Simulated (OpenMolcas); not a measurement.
**A workflow on VCl3O (vanadium oxytrichloride)**

We compute a single-point energy (HF/ANO-S-MB), then a single-point energy (CASSCF(2,2)/ANO-S-VDZ) of VCl3O (vanadium oxytrichloride). 

The results are computed with OpenMolcas 26.06.

## 1. The molecule

VCl3O: 5 atoms, total charge 0, spin state singlet. SMILES: `[O]=[V]([Cl])([Cl])[Cl]`. The shape comes from GFN2-xTB, which is rough for such elements, and wasn't checked as a minimum.

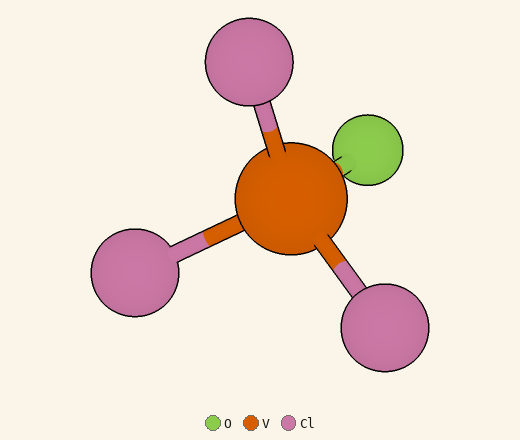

Viewed from a chosen angle; oxygen green, vanadium orange, chlorine pink.

## 2. A single-point energy at HF/ANO-S-MB (run 1)

Contents of step1.inp:

```
* Cl3OV Hartree-Fock

&GATEWAY
  Coord
  5
  bohr
  O      0.34290970    -2.64259301     1.53972995
  V      0.02360268    -0.17920273     0.10429398
  Cl    -2.14954457     2.21014809     2.08262937
  Cl    -1.61632055    -0.82722761    -3.24951635
  Cl     3.39933384     1.43887527    -0.47713695
  Basis=ANO-S-MB
  Group=NoSym

&SEWARD

&SCF
  PrOrbitals=0
```

On the command line:

```bash
$ export MOLCAS_MEM=1860
$ pymolcas step1.inp > step1.log
```

The program printed, cut to the lines that bear on the results:

```text
--- Start Module: gateway ---
[...]
--- Stop Module: gateway /rc=_RC_ALL_IS_WELL_ ---
--- Start Module: seward ---
[...]
      Basis functions           50
--- Stop Module: seward /rc=_RC_ALL_IS_WELL_ ---
[...]
--- Start Module: scf ---
[...]
       Convergence after  15 Iterations
[...]
::    Total SCF energy                              -2396.1068032320
[...]
      Total spin, S                                     0.0000000000
[...]
      Total electronic charge=   82.000000
      Total            charge=   -0.000000
[...]
      Dipole Moment (debye):
      Origin of the operator (angstrom)=   -0.0189    0.1456   -0.0848
                   X= -2.8614E-02               Y=  2.2652E-01               Z= -1.2909E-01           Total=  2.6229E-01
      Quadrupole Moment (debye*angstrom):
[...]
--- Stop Module: scf /rc=_RC_ALL_IS_WELL_ ---
[...]
```

Wall time 3.9 s (1 thread of Arm Neoverse V2, shared host); peak memory 0.38 GiB.

## 3. A single-point energy at CASSCF(2,2)/ANO-S-VDZ (RICD fitting) (run 2)

Contents of step2.input:

```
&GATEWAY
  COORD
  5
  bohr
  O      0.34290970    -2.64259301     1.53972995
  V      0.02360268    -0.17920273     0.10429398
  Cl    -2.14954457     2.21014809     2.08262937
  Cl    -1.61632055    -0.82722761    -3.24951635
  Cl     3.39933384     1.43887527    -0.47713695
  BASIS=ANO-S-MB
  GROUP=NoSym

&SEWARD

&RASSCF
  FILEORB=$CurrDir/step1.ScfOrb
  SPIN=1
  NACTEL=2 0 0
  INACTIVE=40
  RAS2=2
  ORBLISTING=Nothing
>>> COPY $Project.RunFile RUNFIL1
>>> COPY $Project.RasOrb INPORB

&GATEWAY
  COORD
  5
  bohr
  O      0.34290970    -2.64259301     1.53972995
  V      0.02360268    -0.17920273     0.10429398
  Cl    -2.14954457     2.21014809     2.08262937
  Cl    -1.61632055    -0.82722761    -3.24951635
  Cl     3.39933384     1.43887527    -0.47713695
  BASIS=ANO-S-VDZ
  GROUP=NoSym
  RICD

&SEWARD
>>> COPY $Project.RunFile RUNFIL2

&EXPBAS

&RASSCF
  FILEORB=$Project.ExpOrb
  SPIN=1
  NACTEL=2 0 0
  INACTIVE=40
  RAS2=2
  ORBLISTING=Nothing
```

On the command line:

```bash
$ export MOLCAS_MEM=1860
$ pymolcas step2.input > step2.log
```

The program printed:

```text
--- Start Module: gateway ---

                                              &GATEWAY

                       available to each process: 1.9 GB of memory, 1 thread

++    Symmetry information:
      ---------------------

                    Character Table for C1

                             E
                    a        1  x, y, xy, Rz, z, xz, Ry, yz, Rx, I
--

++    Basis set information:
      ----------------------

      Basis set label: O.ANO-S...2S1P.

      Electronic valence basis set:
      ------------------
      Associated Effective Charge   8.000000 au
      Associated Actual Charge      8.000000 au
      Nuclear Model: Point charge

      Shell  nPrim  nBasis  Cartesian Spherical Contaminant
         s      10       2        X
         p       6       1        X

      Basis set label: V.ANO-S...4S3P1D.

      Electronic valence basis set:
      ------------------
      Associated Effective Charge  23.000000 au
      Associated Actual Charge     23.000000 au
      Nuclear Model: Point charge

      Shell  nPrim  nBasis  Cartesian Spherical Contaminant
         s      17       4        X
         p      12       3        X
         d       9       1                 X

      Basis set label: CL.ANO-S...3S2P.

      Electronic valence basis set:
      ------------------
      Associated Effective Charge  17.000000 au
      Associated Actual Charge     17.000000 au
      Nuclear Model: Point charge

      Shell  nPrim  nBasis  Cartesian Spherical Contaminant
         s      13       3        X
         p      10       2        X
--

++    Molecular structure info:
      -------------------------

                    ************************************************
                    **** Cartesian Coordinates / bohr, angstrom ****
                    ************************************************

     Center  Label                x              y              z                     x              y              z
        1      O1               0.342910      -2.642593       1.539730              0.181460      -1.398400       0.814790
        2      V2               0.023603      -0.179203       0.104294              0.012490      -0.094830       0.055190
        3      CL3             -2.149545       2.210148       2.082629             -1.137490       1.169560       1.102080
        4      CL4             -1.616321      -0.827228      -3.249516             -0.855320      -0.437750      -1.719570
        5      CL5              3.399334       1.438875      -0.477137              1.798850       0.761420      -0.252490

                    ***************************************
                    *    InterNuclear Distances / bohr    *
                    ***************************************

               1 O1            2 V2            3 CL3           4 CL4           5 CL5
    1 O1       0.000000
    2 V2       2.868924        0.000000
    3 CL3      5.482350        3.787529        0.000000
    4 CL4      5.483704        3.789107        6.159688        0.000000
    5 CL5      5.483417        3.788377        6.159328        6.162637        0.000000

                    *******************************************
                    *    InterNuclear Distances / angstrom    *
                    *******************************************

               1 O1            2 V2            3 CL3           4 CL4           5 CL5
    1 O1       0.000000
    2 V2       1.518169        0.000000
    3 CL3      2.901135        2.004274        0.000000
    4 CL4      2.901851        2.005109        3.259567        0.000000
    5 CL5      2.901699        2.004723        3.259376        3.261127        0.000000
--

            Nuclear Potential Energy            588.91391127 au

--- Stop Module: gateway /rc=_RC_ALL_IS_WELL_ ---

--- Start Module: seward ---

                                              &SEWARD

                       available to each process: 1.9 GB of memory, 1 thread

               SEWARD will generate:
                  Multipole Moment integrals up to order  2
                  Kinetic Energy integrals
                  Nuclear Attraction integrals (point charge)
                  One-Electron Hamiltonian integrals
                  Velocity integrals
                  Orbital angular momentum around ( -0.0357   0.2751  -0.1603 )
                  Velocity quadrupole around ( -0.0357   0.2751  -0.1603 )
                  Two-Electron Repulsion integrals

                   Integrals are discarded if absolute value <: 1.00E-14
                   Integral cutoff threshold is set to       <: 1.00E-16

            Nuclear Potential Energy            588.91391127 au

      Basis set specifications :
      Symmetry species         a
      Basis functions           50

--- Stop Module: seward /rc=_RC_ALL_IS_WELL_ ---
--- Module seward spent 2 seconds ---

--- Start Module: rasscf ---

                                              &RASSCF

                       available to each process: 1.9 GB of memory, 1 thread

      Header of the ONEINT file:
      --------------------------

      OrdInt status: non-squared

[... 10 lines left out ...]
      Nuclear repulsion energy =  588.91391127
[... 68 lines left out ...]
                                         RASSCF iterations: Energy and convergence statistics
[... 10 lines left out ...]
      Convergence after 40 iterations
[... 7 lines left out ...]
      Note: transformation to natural orbitals
[... 2 lines left out ...]
      printout of CI-coefficients larger than  0.05 for root  1
      energy=   -2396.123596
      conf/sym  11     Coeff  Weight
[... 3 lines left out ...]
      Natural orbitals and occupation numbers for root  1
[... 3 lines left out ...]
      *                                                    Final results                                                     *
[... 2 lines left out ...]
++    Final optimization conditions:
[... 3 lines left out ...]
      RASSCF energy for state  1                  -2396.12359626
[... 9 lines left out ...]
      Final state energy(ies):
[... 2 lines left out ...]
::    RASSCF root number  1 Total energy:  -2396.12359626
      Von Neumann Entropy (Root   1) =  0.16820
[... 28 lines left out ...]
      Dipole Moment (debye):
[... 74 lines left out ...]
      Natural orbitals for root   1 are written to the RASORB.1 file
      Spin density orbitals for root   1 are written to the SPDORB.1 file
[... 177 lines left out ...]
      Nuclear repulsion energy =  588.91391127
[... 68 lines left out ...]
                                         RASSCF iterations: Energy and convergence statistics
[... 2 lines left out ...]
          iter iter root      energy       change     param      element    value   shift minimum  type update hh:mm:ss
 Nr of preliminary CI iterations:   1
      Total energies have been shifted. Add                -2000.00 au
        1   1   13    1  -396.12206664    0.00E+00   5.27E-02   35  58 1  1.31E-01*  0.05   0.00    SX    NO    0:00:00
        2   1   18    1  -396.20785592   -8.58E-02*  4.05E-02   31  45 1 -5.94E-02*  0.00   0.00    SX    NO    0:00:00
        3   1   10    1  -396.20890983   -1.05E-03*  5.89E-02   30  46 1 -8.80E-02*  0.07   0.00    SX    NO    0:00:00
[... 196 lines of this table left out ...]
      200   1   43    1  -396.21355415   -7.66E-03*  4.27E-02   31  45 1 -7.86E-02*  0.00   0.60    SX   YES    0:00:00
      No convergence after200 iterations
      201   1   43    1  -396.20572722    7.83E-03*  4.27E-02   31  45 1  1.13E-01*  0.00   0.60    SX   YES    0:00:00

      ************************************************************************************************************************
                                                      Wave function printout:
                       occupation of active orbitals, and spin coupling of open shells (u,d: Spin up or down)
      ************************************************************************************************************************

      Note: transformation to natural orbitals
      has been made, which may change the order of the CSFs.

      printout of CI-coefficients larger than  0.05 for root  1
      energy=   -2396.205727
      conf/sym  11     Coeff  Weight
             1  20   0.98567 0.97154
             3  02  -0.16871 0.02846

      Natural orbitals and occupation numbers for root  1
      sym 1:   1.943073   0.056927

      ************************************************************************************************************************
      *                                                    Final results                                                     *
      ************************************************************************************************************************

++    Final optimization conditions:
      ------------------------------

      Average CI energy                           -2396.20572730
      RASSCF energy for state  1                  -2396.20572730
      Super-CI energy                                -0.02007138
      RASSCF energy change                            0.00782693
      Max change in MO coefficients              -2.929E-02
      Max non-diagonal density matrix element     4.267E-02
      Maximum BLB matrix element                  1.127E-01
      (orbital pair  31,  45 in symmetry   1)
      Norm of electronic gradient            2.178E-01
--

      Final state energy(ies):
      ------------------------

::    RASSCF root number  1 Total energy:  -2396.20572730
      Von Neumann Entropy (Root   1) =  0.18663

      Mulliken population analysis for root number:  1
      -----------------------------------------------

++    Molecular charges:
      ------------------

      Mulliken charges per centre
      ---------------------------

                O1      V2      CL3     CL4     CL5
      Total    8.5303 22.2733 17.1221 17.1229 16.9514

      N-E     -0.5303  0.7267 -0.1221 -0.1229  0.0486

      Total electronic charge=   82.000000

      Total            charge=   -0.000000
--

      Expectation values of various properties for root number:  1
      -----------------------------------------------------------

++    Molecular properties:
      ---------------------

      Charge (e):
                      =   -0.0000
      Dipole Moment (debye):
      Origin of the operator (angstrom)=   -0.0189    0.1456   -0.0848
                   X=  1.2117E+00               Y=  1.9078E+00               Z= -9.6004E-01           Total=  2.4555E+00
      Quadrupole Moment (debye*angstrom):
      Origin of the operator (angstrom)=   -0.0189    0.1456   -0.0848
                  XX= -6.1583E+01              XY=  1.4437E+00              XZ= -5.1296E-01              YY= -6.6478E+01
                  YZ=  1.1304E+00              ZZ= -6.5448E+01
      In traceless form (debye*angstrom)
                  XX=  4.3802E+00              XY=  2.1655E+00              XZ= -7.6944E-01              YY= -2.9626E+00
                  YZ=  1.6956E+00              ZZ= -1.4176E+00
--

      LoProp population analysis for root number:  1
      -----------------------------------------------

++    LoProp analysis:
      ----------------

++    Static properties:
      ------------------

      LoProp Charges per center

                   O1       V2       CL3      CL4      CL5
      Nuclear      8.0000  23.0000  17.0000  17.0000  17.0000
      Electronic  -8.5779 -21.6093 -17.3265 -17.3273 -17.1589

      Total       -0.5779   1.3907  -0.3265  -0.3273  -0.1589
--

      Natural Bond Order analysis for root number:  1

++    Natural Bond Order analysis
      ---------------------------
      Based on LoProp computed density
      -------------------------------------------------------------------------------------
      Atom A       Atom B       Bond Order
      -------------------------------------------------------------------------------------
      NBO located      1.000 non-bonded electrons on atom O1
      NBO located      0.910 non-bonded electrons on atom V2
      NBO located      1.014 non-bonded electrons on atom V2
      NBO located      0.991 non-bonded electrons on atom V2
      NBO located      0.997 non-bonded electrons on atom V2
      NBO located      0.999 non-bonded electrons on atom V2
      NBO located      1.000 non-bonded electrons on atom V2
      NBO located      1.000 non-bonded electrons on atom V2
      NBO located      1.000 non-bonded electrons on atom V2
      NBO located      1.000 non-bonded electrons on atom V2
      NBO located      0.967 non-bonded electrons on atom CL3
      NBO located      0.999 non-bonded electrons on atom CL3
      NBO located      1.000 non-bonded electrons on atom CL3
      NBO located      1.000 non-bonded electrons on atom CL3
      NBO located      1.000 non-bonded electrons on atom CL3
      NBO located      1.000 non-bonded electrons on atom CL3
      NBO located      0.953 non-bonded electrons on atom CL4
      NBO located      0.983 non-bonded electrons on atom CL4
      NBO located      0.999 non-bonded electrons on atom CL4
      NBO located      1.000 non-bonded electrons on atom CL4
      NBO located      1.000 non-bonded electrons on atom CL4
      NBO located      1.000 non-bonded electrons on atom CL4
      NBO located      1.000 non-bonded electrons on atom CL4
      NBO located      0.955 non-bonded electrons on atom CL5
      NBO located      0.997 non-bonded electrons on atom CL5
      NBO located      0.997 non-bonded electrons on atom CL5
      NBO located      1.000 non-bonded electrons on atom CL5
      NBO located      1.000 non-bonded electrons on atom CL5
      NBO located      1.000 non-bonded electrons on atom CL5
      NBO located      1.000 non-bonded electrons on atom CL5
      The remaining   12.241 electrons are to be considered as diffuse
--

--

      Average orbitals are written to the RASORB file
      Natural orbitals for root   1 are written to the RASORB.1 file
      Spin density orbitals for root   1 are written to the SPDORB.1 file

--- Stop Module: rasscf /rc=_RC_NOT_CONVERGED_ ---
--- Module rasscf spent 26 seconds ---

.#######################.
.# Convergence problem #.
.#######################.

    Timing: Wall=33.48 User=30.36 System=2.08
```

It took 34 s on 1 thread of Arm Neoverse V2, shared host; peak memory 0.38 GiB.

The iterations ended before the threshold was met.

## 4. Outcome

| quantity | value |
| --- | --- |
| run 1, HF/ANO-S-MB: total energy | -2396.10680 Eh |
| run 1, HF/ANO-S-MB: dipole moment | 0.26 D |
| run 1, HF/ANO-S-MB: HOMO energy | -13.45 eV |
| run 1, HF/ANO-S-MB: LUMO energy | -1.59 eV |
| run 1, HF/ANO-S-MB: HOMO–LUMO gap | 11.86 eV |
| run 2, CASSCF(2,2)/ANO-S-VDZ | no result (not converged) |

**Reading.** Mulliken charges (run 1, HF/ANO-S-MB) run from -0.36 on O1 to +1.06 on V2. 1 of the 2 runs did not end normally.
